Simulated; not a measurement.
## Band gap of CsH (rocksalt (001) film, 3 layers) from density functionals to GW

Aim: the gap of CsH (rocksalt (001) film, 3 layers) at several levels of theory on one structure, with the time that each takes.

Program: an electronic-structure code. Level of theory: density functionals, hybrids and G0W0, plane waves, PAW. Results are calculated unless marked as measured.

### 1. The structure

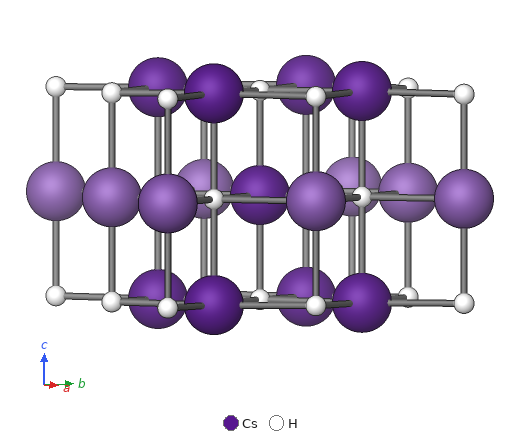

The starting structure, seen from the side, with the c axis up (caesium purple, hydrogen white). Some periodic images of atoms are drawn too.

The cell holds 6 atoms: 3 Cs and 3 H. Cell: a = 4.509 Å, b = 4.509 Å, c = 35.300 Å, α = 90.0°, β = 90.0°, γ = 90.0°. It derives from CsH. Vacuum lies along c.

The structure was relaxed with LDA (ions only). The runs that relaxed it are not among those shown. Spin-orbit coupling is left out unless a step names it. The Coulomb interaction is cut off across the vacuum.

The logs state that the PAW files were generated under PBE.

### 2. LDA on the 4×4×1 mesh

Levels along a band path and on the mesh show where this functional puts the band edges.

This step: DFT, LDA, plane waves, PAW; PAW set soft_1.

input.yaml

```yaml
crystal:
  lattice:
    - [4.5085128368, 0.0, 0.0]
    - [0.0, 4.5085128368, 0.0]
    - [0.0, 0.0, 35.3]
  atoms:
    - { symbol: Cs, position: [0.0, 0.0, 0.4145195011] }
    - { symbol: H, position: [0.5, 0.5, 0.4155817221] }
    - { symbol: Cs, position: [0.5, 0.5, 0.5] }
    - { symbol: H, position: [0.0, 0.0, 0.5] }
    - { symbol: Cs, position: [0.0, 0.0, 0.5854804989] }
    - { symbol: H, position: [0.5, 0.5, 0.5844182779] }
  periodic: [true, true, false]
kpoints:
  mp_grid: { grid: [4, 4, 1] }
  band_path:
    path: [[0, 0, 0], [0.5, 0, 0], [0.5, 0.5, 0], [0, 0.5, 0], [0, 0, 0]]
    npoints: 10
hamiltonian:
  xc: lda
  pseudopotentials: { kind: paw, paw: { folder: soft_1 }, xc_functional: pbe }
scf:
  occupations: { method: fermi_dirac, width: 0.02 }
  n_extra_bands: 6
output:
  eigenvalues: true
  forces: true
  stress: true
  write_density: true
  write_potential: true
  elf: true
  volumetric_format: npy
```

The run is started by

```bash
$ dft run input.yaml --threads 2 --pin off --max-ram 92160MiB --backend cuda --events-out ev --progress --plain --runs-dir out --devices 1 --max-vram 13GiB
```

Numbers of over 12 decimals in the logs are rounded to 6 here.

What it wrote:

```text
scf.n_extra_bands = 6 over 15 filled bands (N_el = 30.0): the run solves 21 bands
GPUs: using 1 of 1 available (devices: 1).
Engine: dft, x86_64-unknown-linux-gnu
Pseudopotentials: kind: paw
Pseudopotential: Cs, paw, valence charge 9, recommended cutoff 420 eV (normal), soft_1/Cs.paw
Pseudopotential: H, paw, valence charge 1, recommended cutoff 420 eV (normal), soft_1/H.paw
Functional definition: SPW92
  exchange = slater_x
  correlation = pw_c
device memory: the entry about to start is reckoned to put 4.0 GiB on a device that reports 47.9 GiB free (of which the cap on the GPU budget leaves the run 13.0 GiB)
GPU FFT provider: cuFFT
GPU libraries: cuBLAS 13.8.2, cuFFT 12.4.0, cuSOLVER 12.3.4
Crystal: 6 atoms, lattice volume = 717.532 Å³
Basis set: ecut = 420 eV, 14101 PW (Γ)
Bands: 21, of which v1, the nominal top of the filled ones, is band 15 counted from 1 (14 counted from 0)
Symmetry: 16 space group operations
Space group: P4/mmm (ITA 123), of the structure as read, at distance tolerance 9.0e-5 Å
k-points: 6 of 16
Non-local potential: Cs, projectors of the file, l = 0: 3, l = 1: 2, l = 2: 2, l = 3: 2
Non-local potential: H, projectors of the file, l = 0: 2, l = 1: 1
PAW form: soft (Blöchl's): semilocal exchange-correlation on the pseudo side does not see the compensation charge
PAW frozen core: Cs, regenerated for the run's functional, and the local potential with it (the file was generated under x = pbe(κ = 0.804, μ = 0.219515), c = pbe(β = 0.066725))
PAW one-centre angular grid: Cs, 194 points (default); XC on 64 Gauss nodes
PAW one-centre angular grid: H, 110 points (default); XC on 64 Gauss nodes
Initial density: superposition of atomic densities (neutral atoms: chi_scale 0, normalization atom)
Initial wavefunctions: pseudopotential atomic-orbital guess
GPU buffer pool allocated for 245760 grid points (all kernels)
GPU transforms: local potential and band sums: pruned to the plane-wave sphere, on 32×32×240
Functional: x = slater, c = lda
SCF iter   1: F=—  HF=-16565.351832 eV  |F-HF|=—  |Δ(HF+E_count)|=         —  Δρ=2.21e-2  dr2=7.01e0  ethr=3.10e-3  ⟨swp⟩=20.7  Hψ=1393  notcnv=0
preconditioner: auto → Resta (q_TF=auto, 1.607 Å⁻¹)  ε∞=1.4  [insulator: Δε(μ)=3.709 eV  Ē_g=10.134 eV  σ=0.020 eV  W_gap=1.00  n_scr=54 (ndim 8)  ℏωp=6.8 eV  f_vac=0.646  D(μ)=0.00/eV (n_scr^D=0)  ε∞_Penn≈1.4  vacuum switching on, ρ_ref=7.4e-3 e/Å³]
SCF iter   2: F=—  HF=-16562.748226 eV  |F-HF|=—  |Δ(HF+E_count)|=    2.60e0  Δρ=4.76e-3  dr2=4.50e-1  ethr=3.10e-3  ⟨swp⟩=3.7  Hψ=326  notcnv=0  defer=9
SCF iter   3: F=—  HF=-16562.635870 eV  |F-HF|=—  |Δ(HF+E_count)|=   1.12e-1  Δρ=2.42e-3  dr2=3.50e-2  ethr=1.50e-3  ⟨swp⟩=2.2  Hψ=214  notcnv=0  defer=9
SCF iter   4: F=—  HF=-16562.640636 eV  |F-HF|=—  |Δ(HF+E_count)|=   4.77e-3  Δρ=5.02e-4  dr2=5.34e-3  ethr=1.17e-4  ⟨swp⟩=3.8  Hψ=240  notcnv=0  defer=9
SCF iter   5: F=—  HF=-16562.639945 eV  |F-HF|=—  |Δ(HF+E_count)|=   6.91e-4  Δρ=1.03e-4  dr2=1.66e-4  ethr=1.78e-5  ⟨swp⟩=3.2  Hψ=221  notcnv=0  defer=9
SCF iter   6: F=—  HF=-16562.639960 eV  |F-HF|=—  |Δ(HF+E_count)|=   1.53e-5  Δρ=2.55e-5  dr2=7.10e-6  ethr=5.54e-7  ⟨swp⟩=3.2  Hψ=249  notcnv=0  defer=9
SCF iter   7: F=—  HF=-16562.640007 eV  |F-HF|=—  |Δ(HF+E_count)|=   4.72e-5  Δρ=4.89e-6  dr2=2.26e-7  ethr=2.37e-8  ⟨swp⟩=2.0  Hψ=205  notcnv=0  defer=9
SCF iter   8: F=-16562.640007 eV  HF=-16562.640007 eV  |F-HF|=1.74e-8  |Δ(HF+E_count)|=   4.63e-8  Δρ=1.11e-6  dr2=2.93e-8  ethr=3.33e-10  ⟨swp⟩=26.2  Hψ=1444  notcnv=0
SCF 1 converged in 8 iterations: F = -16562.640007 eV  dr2 = 2.93e-8
[...]
device memory: the entry about to start is reckoned to put 2.9 GiB on a device that reports 49.6 GiB free (of which the cap on the GPU budget leaves the run 13.0 GiB)
NSCF: frozen V_eff on 41 k-points
WARN: The output density's exchange-correlation potential varies sharply where the density is thin. Do not read a vacuum level from v_tot or v_xc, or from such a field of the output density. On a cell that repeats whose density bears no net charge and no dipole along the vacuum's axis use v_es (v_loc + v_h of the components); under efield.dipole_correction with no amplitude use v_es + v_field, which holds any externa [...]
SCF converged after 8 iterations
Free energy (F): -16562.640007 eV
Harris-Foulkes:  -16562.640007 eV  (|F-HF|=1.74e-8)
Internal energy: -16562.640007 eV  (E = F + TS)
E sigma→0 (E₀):  -16562.640007 eV
Fermi energy:    -2.246055 eV
--- Per-component energies (eV) ---
  E_band       = -385.087414
  E_kinetic    = 469.068381
  E_local      = -24503.697541  (includes V_loc(G=0)·N_el)
  E_nonlocal   = 76.566449
  E_hartree    = 12024.843954
  E_xc         = -559.392238
  E_vxc        = -446.297766  (∫ρ·V_xc dr)
  E_paw        = -14690.802852  (= ΣΔE_a)
  E_vpaw       = -30.394492  (= ΣTr[D̂ρ^β])
  E_aug_tail   = -0.002407  (compensation charges beyond the density's cutoff)
  E_ewald      = 10619.964566
  E_core_change = 0.811679  (= ΣΔE_core)
  E_smearing   = -0.000000  (= −TS)
  E_closure    = 0.000000  (closes the sum)
  Σ components = -16562.640007   (vs F -16562.640007, Δ=0.00e0)
--- Forces (eV/Å), atoms counted from 1 ---
  atom   1  Cs     0.00000000     0.00000000     0.00180004
  atom   2  H      0.00000000     0.00000000    -0.00295184
  atom   3  Cs     0.00000000    -0.00000000     0.00000000
  atom   4  H     -0.00000000     0.00000000     0.00000000
  atom   5  Cs     0.00000000     0.00000000    -0.00180004
  atom   6  H      0.00000000     0.00000000     0.00295184
  max |Σ_I F_I| component: 7.09e-30 eV/Å
--- 2D stress c σ (N/m, compression-positive) ---
       -1.503576       0.000000       0.000000
        0.000000      -1.503576       0.000000
        0.000000       0.000000       0.000000
  P = ½ c Tr σ = -1.5036 N/m
--- Band table (eV; the first three rows and the last of 6) ---
  k-point 0: bands = [... 11 lower, -11.3334, -5.0407, -4.5486, -4.4117, -0.7434 (-0.7447°), -0.7315 (-0.7328°), -0.4657 (-0.4657°), 0.2638, ... 2 higher]
  k-point 1: bands = [... 11 lower, -11.3431, -4.4796, -4.1264, -3.9215, -0.6809 (-0.6810°), -0.5914 (-0.5916°), -0.1021 (-0.1033°), 0.0091 (0.0073°), ... 2 higher]
  k-point 2: bands = [... 11 lower, -11.3663, -3.7867, -3.6725, -3.3064, -1.1734, -1.1703, -0.4975, 0.0461 (0.0461°), ... 2 higher]
  k-point 5: bands = [... 11 lower, -11.5382, -4.5215, -4.4183, -4.0527, -0.2497, -0.2497, 0.5861, 0.5861, ... 2 higher]
  ° read free of the cell's end (the report's vacuum.weakly_bound_levels)
```

It took 8.8 s on 1 × NVIDIA H100 80GB HBM3 (shared by 6 runs) with 2 threads of AMD EPYC 7R13 (Zen 3), shared host; peak memory 1.1 GiB.

In the SCF lines HF is the Harris–Foulkes energy and dr2 the Hartree energy of the density residual, in eV; the loop may stop once dr2 is under the threshold and the program's other checks hold. Hψ counts applications of the Hamiltonian.

Numbers from this step:

```yaml
filled_bands: 15
gap: 2.133 eV
valence_top_at: X
conduction_bottom_at: X
least_direct_gap: 2.133 eV
cell_height: 35.3 Å
thickness_between_outer_atoms: 6.035 Å
ionisation_potential_top_face: 3.306 eV
electron_affinity_top_face: 1.173 eV
```

Over mesh and path the gap is 2.133 eV, direct, at k = (0.500, 0.000, 0.000). The program's warnings for this run: xc potential rough in thin density.

### 3. LDA+SOC on the 4×4×1 mesh

This run has two-component orbitals with spin-orbit coupling.

This step: DFT, LDA with spin-orbit coupling, plane waves, PAW; PAW set soft_1.

input.yaml

```yaml
crystal:
  lattice:
    - [4.5085128368, 0.0, 0.0]
    - [0.0, 4.5085128368, 0.0]
    - [0.0, 0.0, 35.3]
  atoms:
    - { symbol: Cs, position: [0.0, 0.0, 0.4145195011] }
    - { symbol: H, position: [0.5, 0.5, 0.4155817221] }
    - { symbol: Cs, position: [0.5, 0.5, 0.5] }
    - { symbol: H, position: [0.0, 0.0, 0.5] }
    - { symbol: Cs, position: [0.0, 0.0, 0.5854804989] }
    - { symbol: H, position: [0.5, 0.5, 0.5844182779] }
  periodic: [true, true, false]
kpoints:
  mp_grid: { grid: [4, 4, 1] }
  band_path:
    path: [[0.0, 0.0, 0.0], [0.5, 0.0, 0.0], [0.5, 0.5, 0.0], [0.0, 0.5, 0.0]]
    npoints: 1
hamiltonian:
  xc: lda
  pseudopotentials: { kind: paw_fr, paw: { folder: soft_1 }, xc_functional: pbe }
scf:
  occupations: { method: fixed }
  n_extra_bands: 12
magnetization:
  noncollinear: true
  spin_orbit: true
output:
  eigenvalues: true
  forces: true
  stress: true
```

What it wrote:

```text
[...]
GPUs: using 1 of 1 available (devices: 1).
[...]
non-collinear run that drives no moment, with spin-orbit: no starting moment large enough to seed its density (crystal.atoms[].spin), no starting occupations that ask for one, no magnetisation constraint and no magnetic field, so the semilocal B_xc is pinned to zero
[...]
GPU FFT provider: cuFFT
GPU libraries: cuBLAS 13.8.2, cuFFT 12.4.0, cuSOLVER 12.3.4
Crystal: 6 atoms, lattice volume = 717.532 Å³
Basis set: ecut = 420 eV, 14101 PW (Γ)
Bands: 42, of which v1, the nominal top of the filled ones, is band 30 counted from 1 (29 counted from 0)
Symmetry: 16 space group operations + 16 with time reversal
[...]
k-points: 6 of 16
Projection manifold: j_resolved (fully-relativistic pseudo-atomic orbitals)
[...]
atom   5  Cs     0.00000000     0.00000000    -0.00245773
  atom   6  H      0.00000000     0.00000000     0.00223881
  max |Σ_I F_I| component: 5.22e-30 eV/Å
--- 2D stress c σ (N/m, compression-positive) ---
       -1.511197       0.000000       0.000000
        0.000000      -1.511197       0.000000
        0.000000       0.000000       0.000000
  P = ½ c Tr σ = -1.5112 N/m
--- Band table (eV; the first three rows and the last of 6) ---
  k-point 0: bands = [... 26 lower, -4.5501, -4.5501, -4.4120, -4.4120, -0.7459 (-0.7471°), -0.7459 (-0.7471°), -0.7343 (-0.7357°), -0.7343 (-0.7357°), ... 8 higher]
  k-point 1: bands = [... 26 lower, -4.1280, -4.1280, -3.9218, -3.9218, -0.6842 (-0.6843°), -0.6842 (-0.6843°), -0.5922 (-0.5924°), -0.5922 (-0.5924°), ... 8 higher]
  k-point 2: bands = [... 26 lower, -3.6738, -3.6738, -3.3075, -3.3075, -1.1760, -1.1760, -1.1684, -1.1684, ... 8 higher]
  k-point 5: bands = [... 26 lower, -4.4209, -4.4209, -4.0555, -4.0555, -0.2675, -0.2675, -0.2358, -0.2358, ... 8 higher]
  ° read free of the cell's end (the report's vacuum.weakly_bound_levels)
[key lines of the parts left out:]
SCF converged after 8 iterations
Magnetization: |M| = 0.0000 μB,  M = (+0.0000, +0.0000, +0.0000) μB
Free energy (F): -16574.950863 eV
Fermi energy:    -3.307451 eV
```

Wall time 12 s (1 × NVIDIA H100 80GB HBM3 (shared by 6 runs) with 2 threads); peak memory 1.1 GiB.

This step gave:

* gap: 2.131 eV
* valence top at: X
* conduction bottom at: X
* least direct gap: 2.131 eV
* cell height: 35.3 Å
* thickness between outer atoms: 6.035 Å
* ionisation potential (top face): 3.307 eV
* electron affinity (top face): 1.176 eV

Over mesh and listed points the gap is 2.131 eV, direct, at k = (0.500, 0.000, 0.000). LDA+SOC against LDA: 2.131 − 2.133 = −0.002 eV, with the same mesh, set of files (read in its fully relativistic form for the spin-orbit run) and cutoff, and both edges at the same k points. The spin-orbit run sees mesh and listed points alone, so its gap is an upper bound: the coupling can move an edge off these points, and the change over the zone, its sign included where it is small, is not known.

### 4. HSE06 on the 4×4×1 mesh

HSE06 mixes in a quarter of exact exchange at short range.

This step: DFT, HSE06, plane waves, PAW; PAW set soft_1.

input.yaml, the sections that differ from step 3:

```yaml
hamiltonian:
  xc: hse06
  pseudopotentials: { kind: paw, paw: { folder: soft_1 } }
scf:
  occupations: { method: fixed }
  n_extra_bands: 6
output:
  eigenvalues: true
  write_density: true
  write_potential: true
  elf: true
  volumetric_format: npy
# crystal, kpoints: as in step 3
# magnetization: removed
```

What it wrote:

```text
[...]
GPUs: using 1 of 1 available (devices: 1).
[...]
davidson cushion auto → on  (no smearing: the cushion is to keep the highest requested band from converging to the state above it; pin scf.eigensolver.cushion to override)
[...]
GPU FFT provider: cuFFT
GPU libraries: cuBLAS 13.8.2, cuFFT 12.4.0, cuSOLVER 12.3.4
Crystal: 6 atoms, lattice volume = 717.532 Å³
Basis set: ecut = 420 eV, 14101 PW (Γ)
[...]
k-point 0: bands = [... 11 lower, -12.1544, -5.3607, -4.9612, -4.7638, -0.5091, -0.4992, 0.4603, 0.6159, ... 2 higher]
  k-point 1: bands = [... 11 lower, -12.1641, -4.8107, -4.5329, -4.2746, -0.2073, -0.1908, 0.5836, 0.7105, ... 2 higher]
  k-point 2: bands = [... 11 lower, -12.1868, -4.1926, -4.0720, -3.7102, -0.3218, -0.3114, 0.3138, 0.6588, ... 2 higher]
  k-point 5: bands = [... 11 lower, -12.3674, -4.9419, -4.8362, -4.4652, 0.6515, 0.6515, 1.4098, 1.4098, ... 2 higher]
  the weakly bound empty levels are not read free of the cell's end (exact_exchange)
[key lines of the parts left out:]
Free energy (F): -17076.042982 eV
Fermi energy:    -3.710222 eV
```

Run time: 30 s. Hardware: 1 × NVIDIA H100 80GB HBM3 (shared by 6 runs) with 2 threads; peak memory 1.7 GiB; 33 s of CPU time.

This step gave:

| Quantity | Value |
| --- | --- |
| gap | 3.201 eV |
| valence top at | X |
| conduction bottom at | Γ |
| least direct gap | 3.388 eV |
| ionisation potential (top face) | 3.710 eV |
| electron affinity (top face) | 0.5090 eV |
| exact-exchange fraction | 0.25 |

Over mesh and listed points the gap is 3.201 eV, from k = (0.500, 0.000, 0.000) to k = Γ. The least direct gap found is 3.388 eV, at k = (0.500, 0.000, 0.000). HSE06 against LDA: 3.201 − 2.133 = +1.068 eV. Mesh, set of files and cutoff are the same, but the conduction bottom lies at another k point, so this need not be the shift of one pair of states. The program's warnings for this run: xc potential rough in thin density.

(Continued in part 2 of 2.)

[Paths, hosts, dates, memory and timing lines, banners, echoed tables and standing remarks are left out of the program output.]

[Logs are printed without paths, hosts, clocks, repeated set-up lines and the standing remarks that a program may print on its own settings, such as how far it seeks lower states.]

[Runs of the session that timed out or met a known fault of the program may be left out.]

[Cells called generated may have been cut or substituted from an entry of the Crystallography Open Database or the Materials Project.]

[Hosts, paths, dates, database ids (printed as entryN), source tags and the programs' standing remarks are cut or masked in the printed files.]
